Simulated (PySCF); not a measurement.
# NMR shielding calculation of C4H9B (charge +2)

System: C4H9B, charge +2.
Method: GIAO mPW1PW91/pcSseg-1 NMR shielding, non-relativistic, gas phase (PySCF 2.14.0).

The run did not end well. The geometry comes from this level: GFN2-xTB.

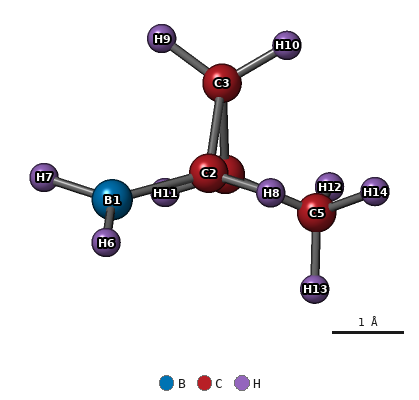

**Figure 1.** The structure as given in the input (ball-and-stick view, seen at a tilt; atoms are numbered from 1 in the order of the input). Bond lengths as drawn: B–C 1.53 Å, B–H 1.17 Å, C–C 1.48 to 1.53 Å and C–H 1.08 to 1.09 Å.

The input
```
{"job": {"kind": "nmr", "xc": "mPW1PW91", "basis": "pcSseg-1", "pop": false, "scf": {"max_cycle": 2}}, "charge": 2, "multiplicity": 1}
B     -2.038005    -0.529186     0.519370
C     -0.671662     0.165786     0.541270
C     -0.240147     1.077726    -0.603900
C      0.407240    -0.243790    -0.462853
C      1.832522    -0.357583     0.010623
H     -2.600867    -0.763852     1.517939
H     -2.520005    -0.835347    -0.502805
H     -0.260651     0.465388     1.500379
H     -0.940524     1.232254    -1.410370
H      0.322078     1.960731    -0.336928
H      0.123228    -1.008131    -1.176411
H      2.516113    -0.294332    -0.835583
H      1.996070    -1.311850     0.509369
H      2.073932     0.441715     0.707732
```

The first line tells a small driver script what to run in PySCF; the rest is the geometry in Å.

Run as:
```bash
OMP_NUM_THREADS=1 python <driver script> task.json out
```

Output
```
final grid: 104392 points
cycle   1  E = -181.4929839300  dE =  1.512e+00  |g| = 5.379e-01  |ddm| = 3.041e+00
cycle   2  E = -180.9211661541  dE =  5.718e-01  |g| = 1.349e+00  |ddm| = 1.610e+00
SCF not converged, last energy = -180.9211661541
```

What the run reported

| quantity | value |
| --- | --- |
| outcome | not converged |
| total energy | −180.921166 hartree |
| HOMO | −21.55 eV |
| LUMO | −20.16 eV |
| hardware | 1 CPU thread, shared host |
| wall time | 6 s |
| peak memory | 0.64 GiB |

Diagnosis

Some settings of this run were drawn to be unusual or wrong. The run did not converge. At least one of its steps failed, so the values that rest on that step are not results.
